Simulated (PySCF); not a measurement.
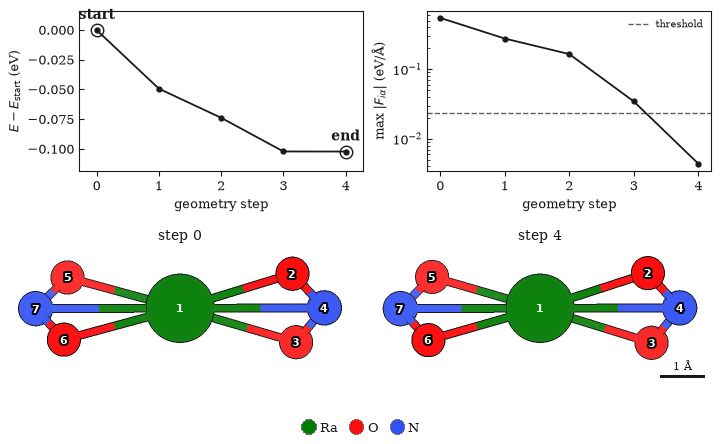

First and last geometry of a relaxation of RaN2O4, with the history of the run. A ball-and-stick model, seen face on.

These are results of RKS BP86, Ra CRENBL with ECP78, O def2-SVP, N def2-SVP; non-relativistic Hamiltonian with scalar-relativistic core potentials; density fitting in PySCF 2.14.0, not measurements. Set-up: symmetry kept (D2d).

**Read the history and describe the run.**

It converged. The energy falls by 0.102 eV in 4 geometry steps. The largest force component goes from 0.55 to 0.0044 eV/Å. The largest moves after the best rigid fit, 0.11 Å, are those of N4 and N7. Largest moves by element: N 0.11 Å, O 0.11 Å. Ra stays in place. Among the contacts that change: Ra1–N4 3.314 → 3.206 Å, Ra1–O2 2.830 → 2.740 Å, O2–N4 1.265 → 1.278 Å. Among the angles between lasting bonds that change: O2–Ra1–O3 44.0° → 46.3°. Cost: 19 s on 2 threads of Arm Neoverse V2, on a shared host, peak memory 0.8 GiB.
